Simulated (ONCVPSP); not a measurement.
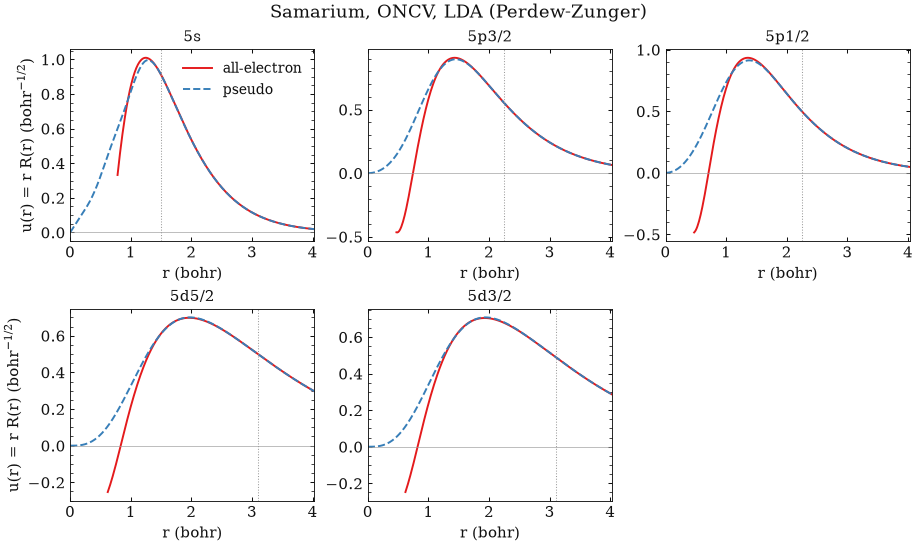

All-electron valence functions (solid) with their pseudo partners (dashed). Dotted lines mark the matching radii. The innermost oscillations of some all-electron curves aren't drawn. Pseudo-waves: 5s has no node; 5p3/2 has no node; 5p1/2 has no node; 5d5/2 has no node; 5d3/2 has no node.

Sm: pseudopotential generation (part 1 of 2)

Samarium (Sm, Z = 62), core [Kr] 4d10 4f5, reference valence 5s2 5p6 5d1 (an ion of charge +2), valence charge 11. Computed at this level: ONCV potential, LDA (Perdew-Zunger), fully relativistic, made with ONCVPSP 4.0.1.

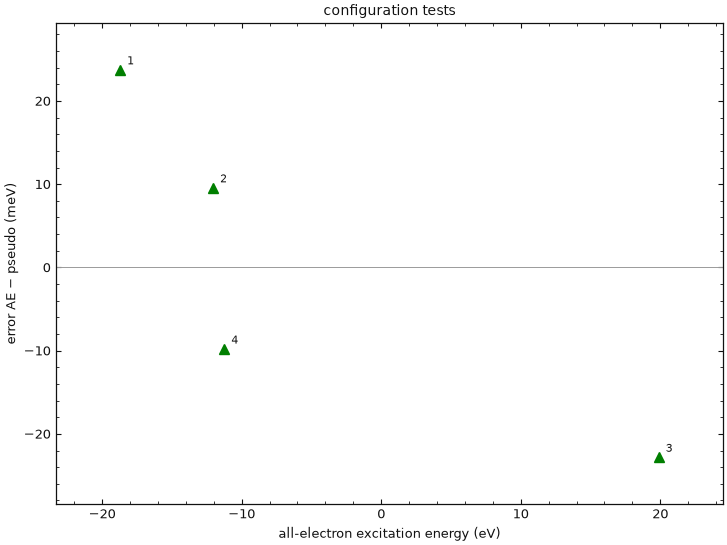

Errors, all-electron minus pseudo, of the energies of valence configurations relative to the unpolarised reference 5s2 5p6 5d1. Points: 1 = 5s2 5p6 5d1 6s2; 2 = 5s2 5p6 5d1 6s1; 3 = 5s2 5p6 5d0; 4 = 5s2 5p6 5d2.

- Worst configuration: 5s2 5p6 5d1 6s2 (neutral): the error is +24 meV on an all-electron energy of -18.70 eV relative to the reference, or 0.13 %.
- Errors in meV: 5s2 5p6 5d1 6s2: +24; 5s2 5p6 5d1 6s1: +9.6; 5s2 5p6 5d0: -23; 5s2 5p6 5d2: -9.8. The potential isn't sound: its ghost test gives GHOST(-) flagged for s at -150.4 eV, p3/2 at -82.6 eV, p1/2 at -61.9 eV; GHOST(+) flagged for d5/2 at 180.1 eV, d3/2 at 191.0 eV.

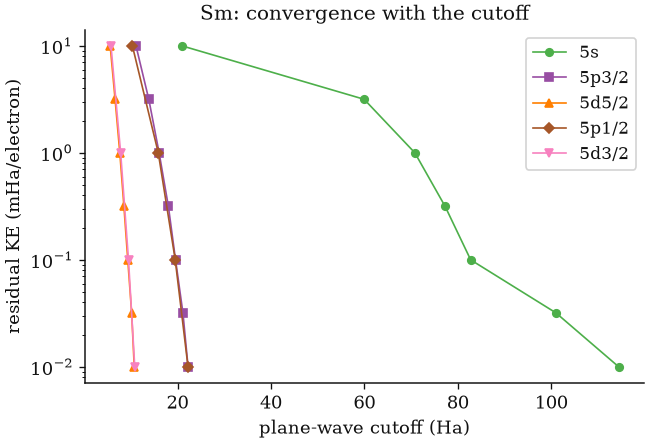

Residual kinetic energy of the pseudo-waves (the first of each channel, and further valence shells) beyond the plane-wave cutoff, as the generator prints it.

- Cutoffs for the occupied states: 71 Ha for 1 mHa and 83 Ha for 0.1 mHa per electron. The first is set by 5s.
- Cutoffs for 1 mHa per electron: 5s: 71 Ha; 5p3/2: 16 Ha; 5p1/2: 16 Ha; 5d3/2: 7.8 Ha; 5d5/2: 7.6 Ha.
- Hardest wave at 1 mHa per electron: 5s, with rc = 1.50 bohr and qcut = 4.1 1/bohr. The optimisation minimises, but can't always remove, the kinetic energy above qcut²/2 = 8.4 Ha, and a larger rc would as a rule soften the wave at some cost in transferability.

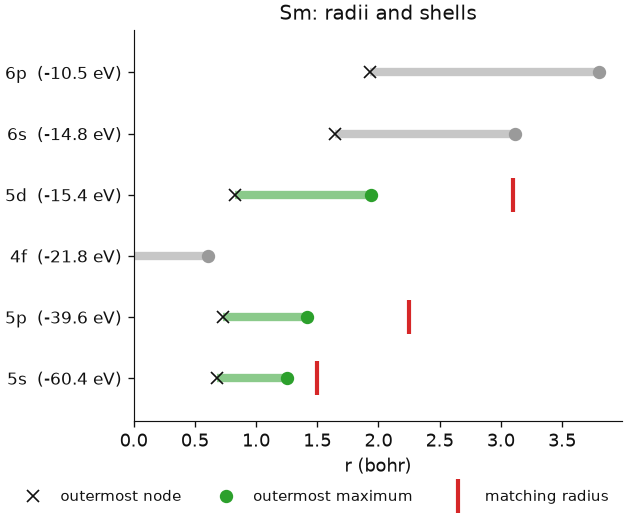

Outer shells of the all-electron reference atom: each bar runs from the outermost node (or the nucleus) to the outermost maximum of u(r); the tick is the radius chosen for the pseudo-wave. Shells without a tick have no pseudo-wave of their own. Levels, nodes and maxima are from ld1.x, scalar-relativistic.

- Radii against the shells: 5s: 1.50 bohr, outside the maximum; 5p: 2.25 bohr, outside the maximum; 5d: 3.10 bohr, outside the maximum.

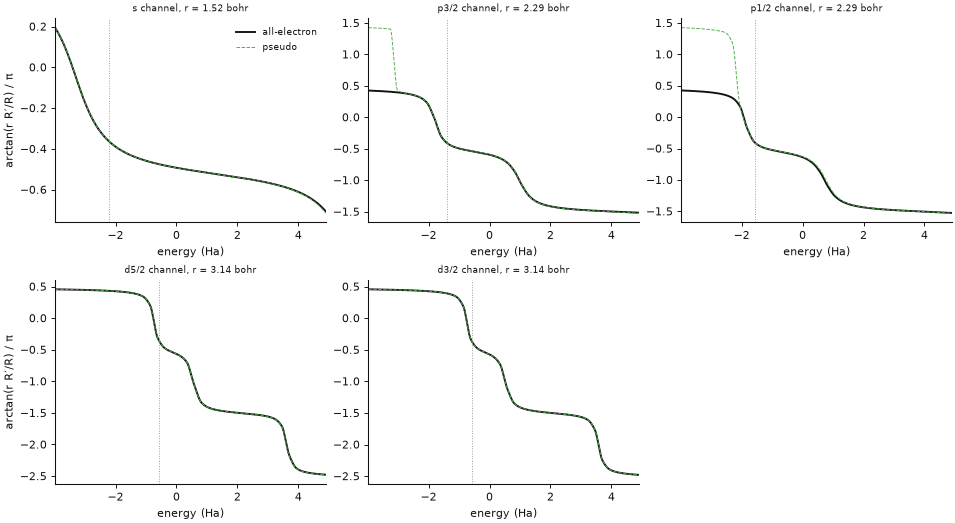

Unwrapped phase arctan(r R′/R) in units of π against energy, all-electron (solid) and pseudo (dashed); the pseudo phase is matched to the all-electron one at the reference energy. Here R(r) is the radial function. A near-vertical step is a level narrower than the spacing of the points behind the curves. The dotted line marks the reference energy of the channel. Not drawn: f7/2: not judged; f5/2: not judged.

- Range over which the phases agree within 0.05 rad: s: over the whole range drawn; p3/2: from about -2.9 Ha upwards; p1/2: between about -1.9 and 0.3 Ha; d5/2: over the whole range drawn; d3/2: over the whole range drawn.
- Ghost states: Going away from the reference energies, the phases part by more than π/2 in: p3/2 at about -3.1 Ha (below its reference energy, pseudo phase higher, at the flagged ghost); p1/2 at about -2.2 Ha (below its reference energy, pseudo phase higher, at the flagged ghost). Such a step is either a state that only one of the two atoms has or an ordinary level shifted in energy. The separate test gives: GHOST(-) flagged for s at -150.4 eV, p3/2 at -82.6 eV, p1/2 at -61.9 eV; GHOST(+) flagged for d5/2 at 180.1 eV, d3/2 at 191.0 eV. The other bound ghosts lie below the range of the plot.

These pictures come from the run below.

Input file:
```
# ATOM AND REFERENCE CONFIGURATION
# atsym  z   nc   nv     iexc    psfile
  Sm 62.00   10    3        3      upf
#
#   n    l    f
    1    0    2.00
    2    0    2.00
    2    1    6.00
    3    0    2.00
    3    1    6.00
    3    2   10.00
    4    0    2.00
    4    1    6.00
    4    2   10.00
    4    3    5.00
    5    0    2.00
    5    1    6.00
    5    2    1.00
#
# PSEUDOPOTENTIAL AND OPTIMIZATION
# lmax
    2
#
#   l,   rc,      ep,       ncon, nbas, qcut
    0    1.50    0.00    4    8    4.10
    1    2.25    0.00    5   10    7.30
    2    3.10    0.00    4    8    5.20
#
# LOCAL POTENTIAL
# lloc, lpopt,  rc(5),   dvloc0
    4    5    1.00   -1.00
#
# VANDERBILT-KLEINMAN-BYLANDER PROJECTORs
# l, nproj, debl
    0    2    3.00
    1    1    3.90
    2    2    2.90
#
# MODEL CORE CHARGE
# icmod, fcfact, rcfact
    3    1.75    1.50
#
# LOG DERIVATIVE ANALYSIS
# epsh1, epsh2, depsh
   -4.00    5.00    0.02
#
# OUTPUT GRID
# rlmax, drl
    6.00    0.01
#
# TEST CONFIGURATIONS
# ncnf
    4
# nvcnf
#   n    l    f
    4
    5    0    2.00
    5    1    6.00
    5    2    1.00
    6    0    2.00
#
    4
    5    0    2.00
    5    1    6.00
    5    2    1.00
    6    0    1.00
#
    3
    5    0    2.00
    5    1    6.00
    5    2    0.00
#
    3
    5    0    2.00
    5    1    6.00
    5    2    2.00
#
```

Launched with:
```bash
oncvpspr.x < Sm.dat > Sm.out
```

Output (extracts):
```
ONCVPSP  (Optimized Norm-Conservinng Vanderbilt PSeudopotential)
relativistic version 4.0.1

#   n    l    f        energy (Ha)
    1    0    2.00    -1.7128317D+03
    2    0    2.00    -2.8042787D+02
    2    1    6.00    -2.4381146D+02    -2.6593800D+02
    3    0    2.00    -6.2033552D+01
    3    1    6.00    -5.1309667D+01    -5.5787066D+01
    3    2   10.00    -3.9466216D+01    -4.0439379D+01
    4    0    2.00    -1.2913326D+01
    4    1    6.00    -9.5237106D+00    -1.0517269D+01
    4    2   10.00    -5.3932325D+00    -5.5715351D+00
    4    3    5.00    -7.8896781D-01    -8.1099087D-01
    5    0    2.00    -2.2174740D+00
    5    1    6.00    -1.4119627D+00    -1.5539394D+00
    5    2    1.00    -5.5907350D-01    -5.7126054D-01

Reference configufation results
  iterations    28
  all-electron total energy (Ha)   -1.04264860D+04

Begin loop to  construct optimized pseudo wave functions
and semi-local pseudopoentials for all angular momenta

   Wellstate for l =  0  n =  7 kap= -1
     eigenvalue =   0.7825
     asymptotic potential =   1.2825
     half-point radius =  3.4123

Calculating optimized projector #   1

 for l=   0

    Fraction of norm inside rc  0.639345
    Optimizing pswf for qcut=   4.09 a_B^-1,  ecut=   8.36 Ha
    Residual kinetic energy error=  3.54D-02 Ha

    Energy error per electron        Cutoff
         Ha          eV             Ha
         0.01000     0.27211       20.90
         0.00100     0.02721       70.80
         0.00010     0.00272       82.75
         0.00001     0.00027      114.44

Calculating optimized projector #   2

 for l=   0

    Fraction of norm inside rc  0.044553
    Optimizing pswf for qcut=   4.09 a_B^-1,  ecut=   8.36 Ha
    Residual kinetic energy error=  1.86D-02 Ha

    Energy error per electron        Cutoff
         Ha          eV             Ha
         0.01000     0.27211        9.56
         0.00100     0.02721       24.67
         0.00010     0.00272       66.25
         0.00001     0.00027       83.73

Calculating optimized projector #   1

 for l=   1

    Fraction of norm inside rc  0.865771
    Optimizing pswf for qcut=   7.30 a_B^-1,  ecut=  26.61 Ha
    Residual kinetic energy error=  1.22D-07 Ha

    Energy error per electron        Cutoff
         Ha          eV             Ha
         0.01000     0.27211       11.11
         0.00100     0.02721       16.06
         0.00010     0.00272       19.58
         0.00001     0.00027       22.26

Calculating optimized projector #   1

 for l=   1

    Fraction of norm inside rc  0.900026
    Optimizing pswf for qcut=   7.30 a_B^-1,  ecut=  26.61 Ha
    Residual kinetic energy error=  1.29D-07 Ha

    Energy error per electron        Cutoff
         Ha          eV             Ha
         0.01000     0.27211       10.34
         0.00100     0.02721       15.88
         0.00010     0.00272       19.51
         0.00001     0.00027       22.25

   Wellstate for l =  2  n =  9 kap= -3
     eigenvalue =   2.3409
     asymptotic potential =   2.8409
     half-point radius =  5.8462

Calculating optimized projector #   1

 for l=   2

    Fraction of norm inside rc  0.790360
    Optimizing pswf for qcut=   5.21 a_B^-1,  ecut=  13.55 Ha
    Residual kinetic energy error=  2.86D-08 Ha

    Energy error per electron        Cutoff
         Ha          eV             Ha
         0.01000     0.27211        5.59
         0.00100     0.02721        7.65
         0.00010     0.00272        9.35
         0.00001     0.00027       10.74

Calculating optimized projector #   2

 for l=   2

    Fraction of norm inside rc  0.127474
    Optimizing pswf for qcut=   5.21 a_B^-1,  ecut=  13.55 Ha
    Residual kinetic energy error=  2.83D-07 Ha

    Energy error per electron        Cutoff
         Ha          eV             Ha
         0.01000     0.27211        7.42
         0.00100     0.02721        9.46
         0.00010     0.00272       10.88
         0.00001     0.00027       12.06

   Wellstate for l =  2  n =  9 kap=  2
     eigenvalue =   2.3287

Calculating optimized projector #   1

 for l=   2

    Fraction of norm inside rc  0.803817
    Optimizing pswf for qcut=   5.21 a_B^-1,  ecut=  13.55 Ha
    Residual kinetic energy error=  3.60D-08 Ha

    Energy error per electron        Cutoff
         Ha          eV             Ha
         0.01000     0.27211        5.76
         0.00100     0.02721        7.83
         0.00010     0.00272        9.51
         0.00001     0.00027       10.85

Calculating optimized projector #   2

 for l=   2

    Fraction of norm inside rc  0.127970
    Optimizing pswf for qcut=   5.21 a_B^-1,  ecut=  13.55 Ha
    Residual kinetic energy error=  5.19D-07 Ha

    Energy error per electron        Cutoff
         Ha          eV             Ha
         0.01000     0.27211        7.60
         0.00100     0.02721        9.64
         0.00010     0.00272       11.03
         0.00001     0.00027       12.27

Construct Vanderbilt / Kleinmman-Bylander projectors

B matrix Hermiticity error, ll=  0  kap= -1
   1   2   -3.1599D-04

  Orthonormal projector coefficients  2.0026E+01  3.7949E+00

B matrix Hermiticity error, ll=  2  kap= -3
   1   2   -9.8407D-05

  Orthonormal projector coefficients  7.9064E+00  7.3117E-01

B matrix Hermiticity error, ll=  2  kap=  2
   1   2   -1.0205D-04

  Orthonormal projector coefficients  8.3632E+00  8.4551E-01

 Orthonormal scalar projector coefficients, l =  1
  8.2134E+00  9.3741E-03

 Orthonormal spin-orbit projector coefficients, l =  1
 -5.2165E-01  2.9519E-01

 Orthonormal scalar projector coefficients, l =  2
  8.0854E+00  7.7937E-01  1.2562E-03  4.2365E-06

 Orthonormal spin-orbit projector coefficients, l =  2
 -2.6836E-01  3.2038E-02  8.0967E-03 -2.1411E-04

Model core correction analysis
  based on d2Exc/dn_idn_j

d2excae - all-electron derivatives

   -1.963529D-02   -1.725052D-02   -8.847014D-03
   -1.725041D-02   -1.705325D-02   -1.174284D-02
   -8.846962D-03   -1.174257D-02   -1.836750D-02

d2excps - pseudofunction derivatives with no core correction

   -3.741122D-02   -3.065671D-02   -1.452785D-02
   -3.065677D-02   -2.840137D-02   -1.813631D-02
   -1.452739D-02   -1.813444D-02   -2.710484D-02

rms 2nd derivative error    1.068141E-02

rmatch, rhocmatch    1.1507    4.4914

Teter function model core charge with specified parameters

d2excps - pseudofunction derivatives with core correction

   -2.903191D-02   -2.512235D-02   -1.284679D-02
   -2.512244D-02   -2.431904D-02   -1.670627D-02
   -1.284659D-02   -1.670452D-02   -2.643566D-02

rms 2nd derivative error    6.760751E-03

Pseudoatom total energy  -35.036924

Diagnostic tests using Vanderbilt-Kleinman-Bylander pseudopotentials
  relativistic with J = L +/- 1/2 projectors

   l  kap   rcore       rmatch      e in        delta e    norm test   slope test

   0  -1   1.5061950   1.5519263  -2.2174740  -0.0000136   1.0001507   1.0001747
   0  -1   1.5061950   1.5519263   0.7825260   0.0000099   1.0004269   1.0004269

   1  -2   2.2622671   2.3309545  -1.4119627  -0.0000021   0.9999961   1.0000042
   1   1   2.2622671   2.3309545  -1.5539394  -0.0000005   0.9999989   0.9999986

   2  -3   3.1062533   3.2005658  -0.5590735  -0.0000008   1.0000179   1.0000275
   2   2   3.1062533   3.2005658  -0.5712605   0.0000001   1.0000217   1.0000208
   2  -3   3.1062533   3.2005658   2.3409265   0.0000033   1.0001082   1.0001082
   2   2   3.1062533   3.2005658   2.3350453   0.0000042   1.0001091   1.0001091

Diagnostic tests using Vanderbilt-Kleinman-Bylander pseudopotentials
  relativistic with scalar and spin-orbit non-local projectors

   l  kap   rcore       rmatch      e in        delta e    norm test   slope test

   0  -1   1.5061950   1.5519263  -2.2174740  -0.0000136   1.0001507   1.0001747
   0  -1   1.5061950   1.5519263   0.7825260   0.0000099   1.0004269   1.0004269

   1  -2   2.2622671   2.3309545  -1.4119627  -0.0000021   0.9999961   1.0000042
   1   1   2.2622671   2.3309545  -1.5539394  -0.0000005   0.9999989   0.9999986

   2  -3   3.1062533   3.2005658  -0.5590735  -0.0002701   1.0004244   0.9995417
   2   2   3.1062533   3.2005658  -0.5712605  -0.0003482   1.0004592   0.9993783
   2  -3   3.1062533   3.2005658   2.3409265  -0.0000033   1.0001921   1.0001921
   2   2   3.1062533   3.2005658   2.3350453  -0.0001160   1.0001960   1.0001960

Ghost test for J = L + 1/2

 Testing for bound ghosts
   n   l    E NL Schr. Eq   E Basis Diag.   E Cutoff

       0                       -5.526430    115.49  WARNING - GHOST(-)
   1   0       -2.217488       -2.217357    115.49

       1                       -3.034019     77.49  WARNING - GHOST(-)
   2   1       -1.411965       -1.411961     77.49

   3   2       -0.559074       -0.559046     35.77

 Testing for highly-localized positive-energy ghosts
       l    <radius>/rc     E Basis Diag.   E Cutoff

       2        0.939408        6.619429     35.77  WARNING - GHOST(+)

Ghost test for J = L - 1/2

 Testing for bound ghosts
   n   l    E NL Schr. Eq   E Basis Diag.   E Cutoff

       0                       -5.526430    115.49  WARNING - GHOST(-)
   1   0       -2.217488       -2.217357    115.49

       1                       -2.273918     77.49  WARNING - GHOST(-)
   2   1       -1.553940       -1.553938     77.49

   3   2       -0.571260       -0.571235     35.77

 Testing for highly-localized positive-energy ghosts
       l    <radius>/rc     E Basis Diag.   E Cutoff

       2        0.966580        7.017605     35.77  WARNING - GHOST(+)

Test configuration 0

   n   l kap    f        eae           eps        diff
   1   0  -1  2.0000-1712.83167880
   2   0  -1  2.0000 -280.42786794
   2   1  -2  4.0000 -243.81145986
   2   1   1  2.0000 -265.93800214
   3   0  -1  2.0000  -62.03355223
   3   1  -2  4.0000  -51.30966739
   3   1   1  2.0000  -55.78706593
   3   2  -3  6.0000  -39.46621639
   3   2   2  4.0000  -40.43937858
   4   0  -1  2.0000  -12.91332634
   4   1  -2  4.0000   -9.52371059
   4   1   1  2.0000  -10.51726871
   4   2  -3  6.0000   -5.39323251
   4   2   2  4.0000   -5.57153507
   4   3  -4  2.8571   -0.78896781
   4   3   3  2.1429   -0.81099087
   5   0  -1  2.0000   -2.21747404   -2.21748769   -1.36E-05
   5   1  -2  4.0000   -1.41196268   -1.41196476   -2.08E-06
   5   1   1  2.0000   -1.55393943   -1.55393993   -4.99E-07
   5   2  -3  0.6000   -0.55907350   -0.55907429   -7.84E-07
   5   2   2  0.4000   -0.57126054   -0.57126044    9.81E-08

    Total energies and differences
      AE_ref= -1.04264860E+04  AE_tst= -1.04264860E+04  dif=  0.00E+00
      PS_ref= -3.50369240E+01  PS_tst= -3.50369240E+01  dif= -1.42E-14
      PSP excitation error=  1.42E-14

Test configuration 1

   n   l kap    f        eae           eps        diff
   1   0  -1  2.0000-1712.32788605
   2   0  -1  2.0000 -279.92708861
   2   1  -2  4.0000 -243.31053461
   2   1   1  2.0000 -265.43690748
   3   0  -1  2.0000  -61.53401918
   3   1  -2  4.0000  -50.81012910
   3   1   1  2.0000  -55.28746451
   3   2  -3  6.0000  -38.96664681
   3   2   2  4.0000  -39.93978893
   4   0  -1  2.0000  -12.41367124
   4   1  -2  4.0000   -9.02396579
   4   1   1  2.0000  -10.01758553
   4   2  -3  6.0000   -4.89348009
   4   2   2  4.0000   -5.07179488
   4   3  -4  2.8571   -0.29017604
   4   3   3  2.1429   -0.31211354
   5   0  -1  2.0000   -1.71868675   -1.71452776    4.16E-03
   5   1  -2  4.0000   -0.91641061   -0.91374858    2.66E-03
   5   1   1  2.0000   -1.05702371   -1.05383065    3.19E-03
   5   2  -3  0.6000   -0.10262531   -0.10246093    1.64E-04
   5   2   2  0.4000   -0.11183631   -0.11158670    2.50E-04
   6   0  -1  2.0000   -0.15220705   -0.15272377   -5.17E-04

    Total energies and differences
      AE_ref= -1.04264860E+04  AE_tst= -1.04271734E+04  dif= -6.87E-01
      PS_ref= -3.50369240E+01  PS_tst= -3.57251305E+01  dif= -6.88E-01
      PSP excitation error=  8.72E-04

Test configuration 2
```

(Continued in part 2.) Outcome of the run: generated, with a ghost state.

Cost: the ONCVPSP run behind this took 4.8 s of wall time on one thread (processor not recorded).
